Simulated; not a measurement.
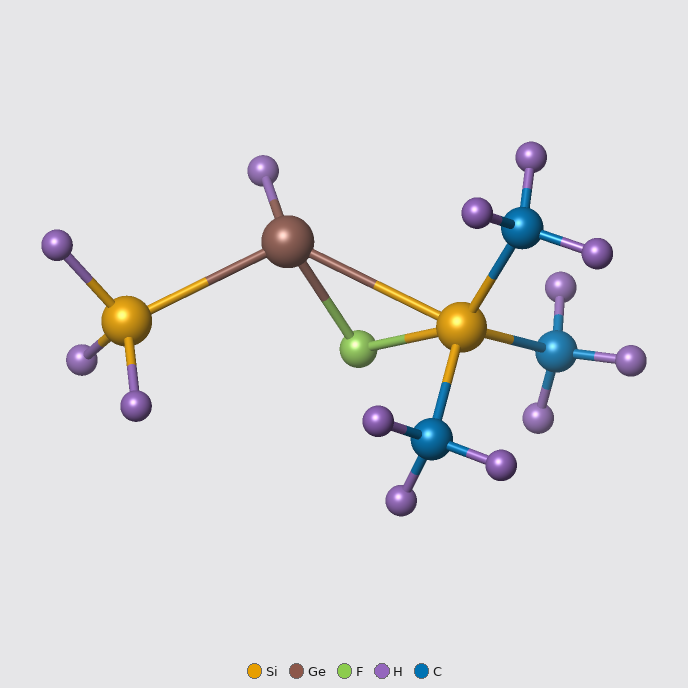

Computed geometry: PBE0-D4/def2-TZVP saddle-point search. Level of theory: RKS PBE0-D4/def2-TZVPP.

**What is the HOMO–LUMO gap?**

4.48 eV.

**What is the HOMO energy (Kohn–Sham orbital)?**

−6.27 eV.

Cost: the PBE0-D4/def2-TZVPP run behind this (20 atoms in its input) needed 13 s (wall time) on one NVIDIA H100 GPU, with 4 threads (processor not recorded). The GPU was shared, and the program was a development build.
